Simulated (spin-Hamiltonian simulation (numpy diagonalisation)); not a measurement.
# EPR spectrum of an aluminium centre

A spin Hamiltonian for a spin-1/2 centre with an aluminium nucleus, solved numerically at 9.4 GHz and averaged over a powder, gives this EPR spectrum. It is a simulation with set parameters, not a fit to a sample.

Parameters: spin S = 1/2; g = 2.0256, 2.0220 and 2.0178 along x, y and z; A⊥(²⁷Al) = 179 MHz and A∥(²⁷Al) = 184 MHz; line width 0.21 mT from peak to peak.

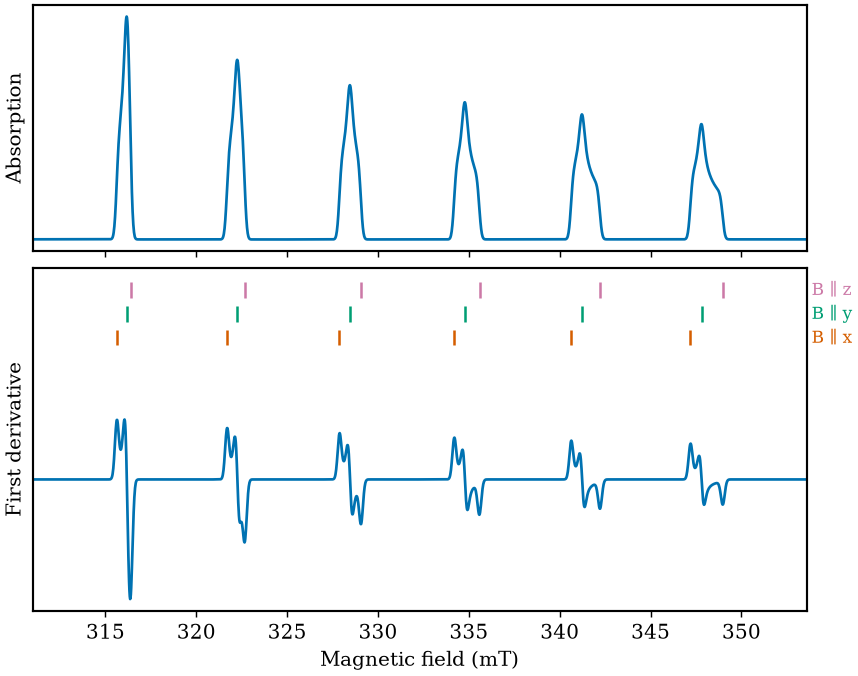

The marks above the curve show where single crystallites absorb with the field along the named axis, the nucleus included.

**How do the six marks for a field along z give the size of the hyperfine constant?** They run from 316.4 to 349.0 mT, 6.52 mT a step on average. With g = 2.018, |A| = g μ_B ΔB / h = 184 MHz.
